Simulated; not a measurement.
# 2H-MoSe₂ 3 layers, 2H (AA'): electron bands

2H-MoSe₂ 3 layers, 2H (AA'), a = 3.281 Å in the plane. The bands below were taken from a PBE calculation by the program (a plane-wave cutoff of 420 eV and 18 × 18 × 1 k-points). Zero is the top of the valence band.

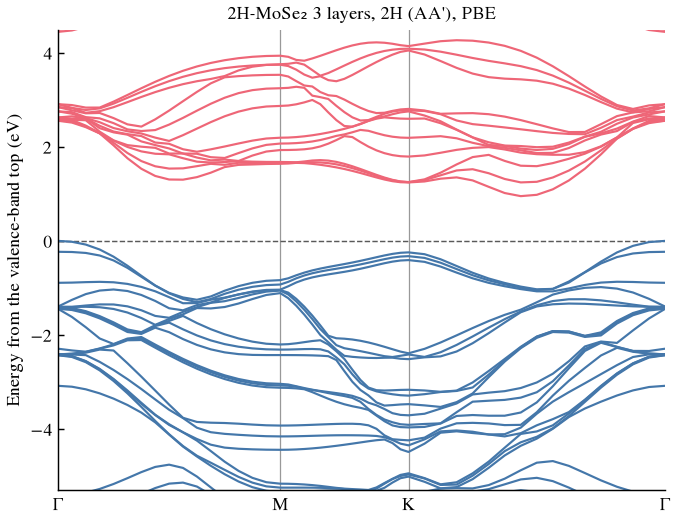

Along this path the valence-band top lies at Γ and the conduction-band bottom between K and Γ (about 44 % of the way from K). That makes an indirect gap of 0.95 eV. Vertical transitions start at 1.49 eV, at K. PBE as a rule gives too small a gap, so the measured one is probably larger. Spin–orbit coupling isn't included.

| point | highest filled (eV) | lowest empty (eV) | difference (eV) |
| --- | --- | --- | --- |
| Γ | 0.00 | 2.55 | 2.55 |
| M | −0.83 | 1.64 | 2.47 |
| K | −0.24 | 1.24 | 1.49 |

Cost of the run (SCF, bands and DOS, PBE-D4, MoSe2, 9 atoms, k-mesh 18×18×1, cutoff 420 eV): 50 s of wall time on 4 threads of Intel Xeon Platinum 8488C (Sapphire Rapids), shared host.
